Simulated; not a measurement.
# Ga: geometry relaxation

The run: geometry relaxation of Ga (1 atom in the cell). Method and program: DFT, revPBE, plane waves, PAW, no spin polarisation.

Figures and captions count atoms from 1; the log counts them from 0 in places.

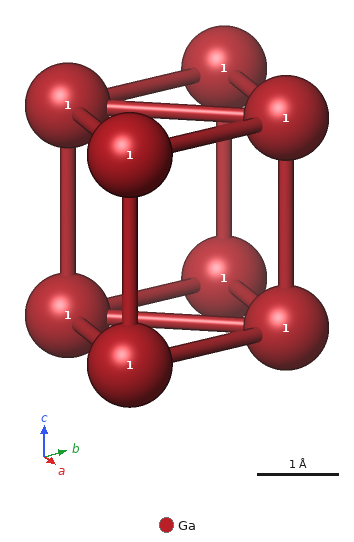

**Figure 1.** The structure as given in the input (ball-and-stick view of the cell of the calculation, seen slightly off an axis; atoms are numbered from 1 in the order of the input).

Key numbers

| quantity | value |
| --- | --- |
| outcome | converged |
| space group (tolerance 0.01 Å) | P6/mmm (191) |
| electrons treated | 13 |
| free energy | −3786.9344 eV |
| Fermi energy | 9.988 eV |
| pressure | 4.27 GPa |
| final volume | 18.41 Å³ |
| largest force (length of the vector) at the end | under 0.001 eV/Å |
| final cell | a = 2.813 Å, b = 2.813 Å, c = 2.687 Å, α = 90.00°, β = 90.00°, γ = 120.00° |
| hardware | 1 thread of AMD EPYC (Zen 5), 16 GiB of memory available, shared host |
| wall time | 11 s |
| peak memory | 0.54 GiB |

Notes

Settings chosen away from the usual ones: kpoints.mp_grid.grid = [26, 26, 22], hamiltonian.xc = "revpbe".

The input
```yaml
crystal:
  lattice:
    - [2.8106950681, 0.0, 0.0]
    - [-1.405347534, 2.4341333313, 0.0]
    - [0.0, 0.0, 2.6907693801]
  atoms:
    - { symbol: Ga, position: [0.0, 0.0, 0.0] }
kpoints:
  mp_grid: { grid: [26, 26, 22] }
scf:
  occupations: { method: fermi_dirac, width: 0.05 }
hamiltonian:
  xc: revpbe
  pseudopotentials: { kind: paw }
output:
  forces: true
  stress: true
relax:
  f_tol: 0.005
  max_steps: 30
  cell: { stress_tol: 0.04, fix: [volume] }
```

Launch command:
```bash
dft run input.yaml --threads 1 --pin off --max-ram 2048MiB --backend cpu --events-out ev --progress --plain --runs-dir out
```

Log
```
Engine: dft, x86_64-unknown-linux-gnu
Pseudopotentials: kind: paw
Pseudopotential: Ga, paw, valence charge 13, recommended cutoff 420 eV (normal), Ga.paw
Functional definition: revPBE
  parameter kappa = 1.245
  parameter beta = 0.06672455060314922
  exchange = pbe_x(kappa = kappa, mu = beta*pi^2/3)
  correlation = pbe_c(beta = beta)
Crystal: 1 atoms, lattice volume = 18.409 Å³
Basis set: ecut = 420 eV, 381 PW (Γ), exchange–correlation on 40×40×36 points (8 copies of the dense FFT grid, shifted against one another)
Bands: 11, of which v1, the nominal top of the filled ones, is band 7 counted from 1 (6 counted from 0)
Symmetry: 24 space group operations
Space group: P6/mmm (ITA 191), of the structure as read, at distance tolerance 2.6e-5 Å
k-points: 840 of 14872
Non-local potential: Ga, projectors of the file, l = 0: 2, l = 1: 2, l = 2: 3, l = 3: 1
PAW form: soft (Blöchl's): semilocal exchange-correlation on the pseudo side does not see the compensation charge
PAW frozen core: Ga, regenerated for the run's functional, and the local potential with it (the file was generated under x = pbe(κ = 0.804, μ = 0.2195149727645171), c = pbe(β = 0.06672455060314922))
PAW one-centre angular grid: Ga, 590 points (default); XC on 64 Gauss nodes
Initial density: superposition of atomic densities (neutral atoms: chi_scale 0, normalization atom), corrected by the library's trained network
Initial wavefunctions: pseudopotential atomic-orbital guess
Functional: x = revpbe(κ = 1.245, μ = 0.2195149727645171), c = pbe(β = 0.06672455060314922)
SCF iter   1: F=—  HF=-3786.934901 eV  |F-HF|=—  |Δ(HF+E_count)|=         —  Δρ=3.21e-3  dr2=9.71e-4  ethr=1.77e-3  ⟨swp⟩=5.2  Hψ=54652  notcnv=0
preconditioner: auto → none  [metal: Δε(μ)=0.004 eV  Ē_g=21.864 eV  σ=0.050 eV  W_gap=0.02  n_scr=2 (ndim 8)  ℏωp=31.2 eV  f_vac=0.000  D(μ)=0.49/eV (n_scr^D=0)  sad-step TF]
SCF iter   2: F=—  HF=-3786.934472 eV  |F-HF|=—  |Δ(HF+E_count)|=   4.29e-4  Δρ=9.95e-4  dr2=2.22e-4  ethr=7.47e-6  ⟨swp⟩=2.0  Hψ=21408  notcnv=0  defer=40
SCF iter   3: F=—  HF=-3786.934386 eV  |F-HF|=—  |Δ(HF+E_count)|=   8.63e-5  Δρ=5.71e-4  dr2=4.29e-5  ethr=1.70e-6  ⟨swp⟩=2.0  Hψ=13184  notcnv=0  defer=40
SCF iter   4: F=—  HF=-3786.934378 eV  |F-HF|=—  |Δ(HF+E_count)|=   7.80e-6  Δρ=1.90e-4  dr2=4.13e-6  ethr=3.30e-7  ⟨swp⟩=1.1  Hψ=9121  notcnv=0  defer=40
iter 5 did not close the SCF: its close was put off for the readings that it lacked (scf_convergence_deferred on its scf_iter line)
SCF iter   5: F=-3786.934378 eV  HF=-3786.934378 eV  |F-HF|=1.52e-8  |Δ(HF+E_count)|=   2.52e-7  Δρ=2.19e-5  dr2=5.88e-8  ethr=3.18e-8  ⟨swp⟩=2.8  Hψ=14387  notcnv=0  defer=40
SCF iter   6: F=-3786.934378 eV  HF=-3786.934378 eV  |F-HF|=7.55e-10  |Δ(HF+E_count)|=   9.02e-9  Δρ=1.52e-6  dr2=4.36e-10  ethr=4.52e-10  ⟨swp⟩=2.4  Hψ=32711  notcnv=0
SCF 1 converged in 6 iterations: F = -3786.934378 eV  dr2 = 4.36e-10
  greatest PAW one-centre occupation: 0.994 electrons in one spin orbital (limit 2), on the Ga atom at site 0 (counted from 0), in its partial waves of l = 2
relax step   1: F+E_penalty+E_count = -3786.93437789 eV  Δ(F+E_penalty+E_count) = +0.000e0 eV  max|allowed force component| = 0.000e0 eV/Å  Δτ_max = 0.0000 Å  P = +4.274 GPa  Ω = 18.409 Å³  fix = [volume]  reactions: volume +4.274 GPa  (6 SCF iters, dr2 threshold 1.00e-7 eV, accepted)
Initial density: handed on by an earlier stage of this run
Initial wavefunctions: those handed on with the density
iter 1 solved again at ethr=1.37e-8 eV; its pass at ethr=3.10e-3 eV (dr2=1.78e-6 eV) is discarded
SCF iter   1: F=—  HF=-3786.934400 eV  |F-HF|=—  |Δ(HF+E_count)|=         —  Δρ=8.98e-5  dr2=2.16e-6  ethr=1.37e-8  ⟨swp⟩=2.1  Hψ=72112  notcnv=0
preconditioner: auto → none  [metal: Δε(μ)=0.009 eV  Ē_g=21.822 eV  σ=0.050 eV  W_gap=0.05  n_scr=2 (ndim 8)  ℏωp=31.2 eV  f_vac=0.000  D(μ)=0.49/eV (n_scr^D=0)]
SCF iter   2: F=—  HF=-3786.934395 eV  |F-HF|=—  |Δ(HF+E_count)|=   5.06e-6  Δρ=3.14e-5  dr2=2.47e-7  ethr=1.37e-8  ⟨swp⟩=1.0  Hψ=9242  notcnv=0
SCF iter   3: F=-3786.934395 eV  HF=-3786.934395 eV  |F-HF|=1.01e-9  |Δ(HF+E_count)|=   6.54e-8  Δρ=3.91e-6  dr2=1.17e-9  ethr=5.83e-10  ⟨swp⟩=3.9  Hψ=27597  notcnv=0
SCF 2 converged in 3 iterations: F = -3786.934395 eV  dr2 = 1.17e-9
relax step   2: F+E_penalty+E_count = -3786.93439485 eV  Δ(F+E_penalty+E_count) = -1.697e-5 eV  max|allowed force component| = 0.000e0 eV/Å  Δτ_max = 0.0000 Å  P = +4.273 GPa  Ω = 18.409 Å³  energy of the carried Pulay correction = -7.923e-7 eV  fix = [volume]  reactions: volume +4.273 GPa  (3 SCF iters, dr2 threshold 7.58e-8 eV, accepted)
iter 1 solved again at ethr=4.23e-9 eV; its pass at ethr=3.10e-3 eV (dr2=5.49e-7 eV) is discarded
SCF iter   1: F=—  HF=-3786.934402 eV  |F-HF|=—  |Δ(HF+E_count)|=         —  Δρ=5.02e-5  dr2=6.61e-7  ethr=4.23e-9  ⟨swp⟩=2.2  Hψ=72014  notcnv=0
preconditioner: auto → none  [metal: Δε(μ)=0.005 eV  Ē_g=21.822 eV  σ=0.050 eV  W_gap=0.02  n_scr=2 (ndim 8)  ℏωp=31.2 eV  f_vac=0.000  D(μ)=0.49/eV (n_scr^D=0)]
SCF iter   2: F=—  HF=-3786.934397 eV  |F-HF|=—  |Δ(HF+E_count)|=   4.69e-6  Δρ=1.80e-5  dr2=7.78e-8  ethr=4.23e-9  ⟨swp⟩=1.0  Hψ=9242  notcnv=0
SCF iter   3: F=-3786.934397 eV  HF=-3786.934397 eV  |F-HF|=1.49e-9  |Δ(HF+E_count)|=   1.82e-8  Δρ=3.28e-6  dr2=8.55e-10  ethr=7.09e-11  ⟨swp⟩=4.0  Hψ=28965  notcnv=0
SCF 3 converged in 3 iterations: F = -3786.934397 eV  dr2 = 8.55e-10
relax step   3: F+E_penalty+E_count = -3786.93439693 eV  Δ(F+E_penalty+E_count) = -2.077e-6 eV  max|allowed force component| = 0.000e0 eV/Å  Δτ_max = 0.0000 Å  P = +4.273 GPa  Ω = 18.409 Å³  energy of the carried Pulay correction = -1.216e-6 eV  fix = [volume]  reactions: volume +4.273 GPa  (3 SCF iters, dr2 threshold 9.21e-9 eV, accepted)
Initial wavefunctions: pseudopotential atomic-orbital guess (no wavefunctions were taken with the density)
iter 1 solved again at ethr=1.12e-7 eV; its pass at ethr=3.10e-3 eV (dr2=1.46e-5 eV) is discarded
SCF iter   1: F=—  HF=-3786.934403 eV  |F-HF|=—  |Δ(HF+E_count)|=         —  Δρ=3.69e-6  dr2=9.54e-10  ethr=1.12e-7  ⟨swp⟩=2.4  Hψ=75817  notcnv=0
eigensolver tolerance schedule: the retry pair's looser diagonalisation over-reported the residual by 15298.87 of it (diagonalisation noise at 1.24 of the residual, at the tolerance the schedule requests for it); recorded, not acted on — ethr = c·dr2/N_el stays at c = 1.0e-1
SCF iter   2: F=—  HF=-3786.934399 eV  |F-HF|=—  |Δ(HF+E_count)|=   3.98e-6  Δρ=1.28e-6  dr2=1.33e-10  ethr=7.33e-12  ⟨swp⟩=2.4  Hψ=15613  notcnv=0
SCF iter   3: F=—  HF=-3786.934399 eV  |F-HF|=—  |Δ(HF+E_count)|=  2.27e-11  Δρ=6.87e-7  dr2=3.01e-11  ethr=1.02e-12  ⟨swp⟩=2.0  Hψ=13406  notcnv=0
SCF iter   4: F=-3786.934399 eV  HF=-3786.934399 eV  |F-HF|=3.18e-12  |Δ(HF+E_count)|=  1.86e-11  Δρ=2.16e-7  dr2=2.51e-12  ethr=1.00e-12  ⟨swp⟩=3.9  Hψ=36614  notcnv=0
SCF 4 converged in 4 iterations: F = -3786.934399 eV  dr2 = 2.51e-12
relax step   4: F+E_penalty+E_count = -3786.93439907 eV  Δ(F+E_penalty+E_count) = -2.143e-6 eV  max|allowed force component| = 0.000e0 eV/Å  Δτ_max = 0.0000 Å  P = +4.273 GPa  Ω = 18.409 Å³  fix = [volume]  reactions: volume +4.273 GPa  stress off target by 1.14e-3 GPa on what of the cell is left free  SCF on the basis re-selected at this cell (its energy is not comparable with the rows above)  (4 SCF iters)
```

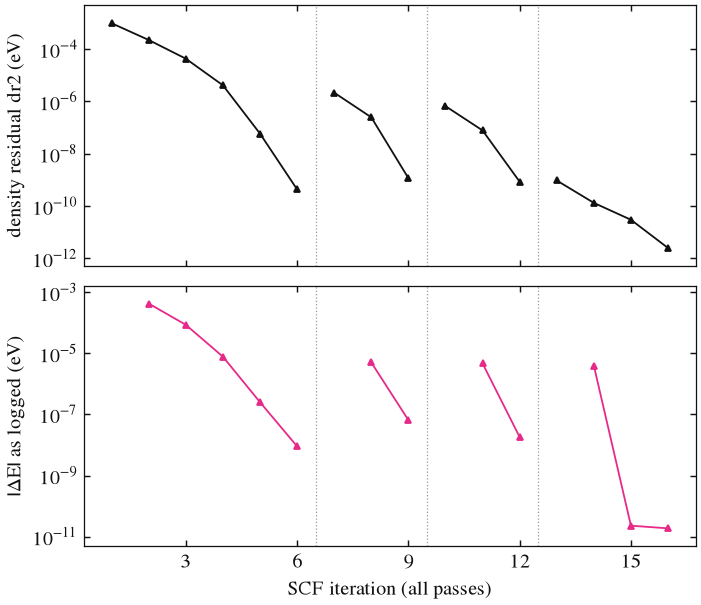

**Figure 2.** Convergence of the self-consistent field: density residual dr2 and size of the energy change against the SCF iteration. The dotted lines part the SCF passes of the relaxation: geometry steps, rejected trials and re-solves on a re-selected basis. The passes take 6, 3, 3 and 4 iterations.

```
basis re-selected at this cell: Δ(F+E_penalty+E_count) = -2.143e-6 eV, ΔP = +0.000 GPa vs the last step (what re-selecting the basis moved, of the pressure what is left beyond the Pulay correction that the steps carried, after the strain that the cell walked since its last selection, with what the two solves' SCF thresholds leave and, on support functions, any second-order correction that the steps lacked; it is no measure of the basis error at this ecutwfc). This SCF's stress stands 1.14e-3 GPa from its target on what of the cell is left free (relax.cell.stress_tol is 4.00e-2 GPa) and its largest allowed force component is 0.00e0 eV/Å (relax.f_tol is 5.00e-3 eV/Å): within both
SCF converged after 4 iterations
Free energy (F): -3786.934399 eV
Harris-Foulkes:  -3786.934399 eV  (|F-HF|=3.18e-12)
Internal energy: -3786.930403 eV  (E = F + TS)
E sigma→0 (E₀):  -3786.932401 eV
Entropy (-TS):   -0.003996 eV (-3.996 meV/atom)
Fermi energy:    9.988169 eV
--- Per-component energies (eV) ---
  E_band       = -31.728190
  E_kinetic    = 115.042402
  E_local      = -1788.317715  (includes V_loc(G=0)·N_el)
  E_nonlocal   = 422.165816
  E_hartree    = 841.372993
  E_xc         = -69.559225
  E_vxc        = -58.251983  (∫ρ·V_xc dr)
  E_paw        = -1989.634747  (= ΣΔE_a)
  E_vpaw       = -405.112601  (= ΣTr[D̂ρ^β])
  E_aug_tail   = -0.000100  (compensation charges beyond the density's cutoff)
  E_ewald      = -1317.910459
  E_core_change = -0.089369  (= ΣΔE_core)
  E_smearing   = -0.003996  (= −TS)
  E_closure    = 0.000000  (closes the sum)
  Σ components = -3786.934399   (vs F -3786.934399, Δ=0.00e0)
--- Forces (eV/Å), atoms counted from 1 ---
  atom   1  Ga     0.00000000     0.00000000     0.00000000
  max |Σ_I F_I| component: 6.57e-32 eV/Å
--- Stress (GPa, compression-positive) ---
        4.273615      -0.000000       0.000000
       -0.000000       4.273615       0.000000
        0.000000       0.000000       4.271907
  P = ⅓ Tr σ = 4.2730 GPa (42.730 kbar)
--- Relaxed structure (3 steps of the walk, 3 accepted, 1 SCFs on fresh bases) ---
  F+E_penalty+E_count = -3786.93439907 eV   max|allowed force component| = 0.000e0 eV/Å   (the final SCF, on the basis selected at the relaxed cell)
  cell:  # Å, volume = 18.4092 Å³
    - [2.812591539841726, -2.888697923215329e-11, 0.0]
    - [-1.406295769895846, 2.4357757239865703, 0.0]
    - [0.0, 0.0, 2.687141944295143]
  atoms:
    - { symbol: Ga, position: [0.0, 0.0, 0.0] }
```

Trajectory as extended XYZ (Å, eV, eV/Å), 4 frames, from step=1 to step=4
```
1
Lattice="2.8107 0.0000 0.0000 -1.4053 2.4341 0.0000 0.0000 0.0000 2.6908" Properties=species:S:1:pos:R:3:forces:R:3 step=1 energy=-3786.93438 pressure_GPa=4.27
Ga    0.0000    0.0000    0.0000    0.0000   0.0000   0.0000
1
Lattice="2.8119 0.0000 0.0000 -1.4060 2.4352 0.0000 0.0000 0.0000 2.6884" Properties=species:S:1:pos:R:3:forces:R:3 step=2 energy=-3786.93440 pressure_GPa=4.27
Ga    0.0000    0.0000    0.0000    0.0000   0.0000   0.0000
1
Lattice="2.8126 0.0000 0.0000 -1.4063 2.4358 0.0000 0.0000 0.0000 2.6871" Properties=species:S:1:pos:R:3:forces:R:3 step=3 energy=-3786.93440 pressure_GPa=4.27
Ga    0.0000    0.0000    0.0000    0.0000   0.0000   0.0000
1
Lattice="2.8126 0.0000 0.0000 -1.4063 2.4358 0.0000 0.0000 0.0000 2.6871" Properties=species:S:1:pos:R:3:forces:R:3 step=4 energy=-3786.93440 pressure_GPa=4.27
Ga    0.0000    0.0000    0.0000    0.0000   0.0000   0.0000
```
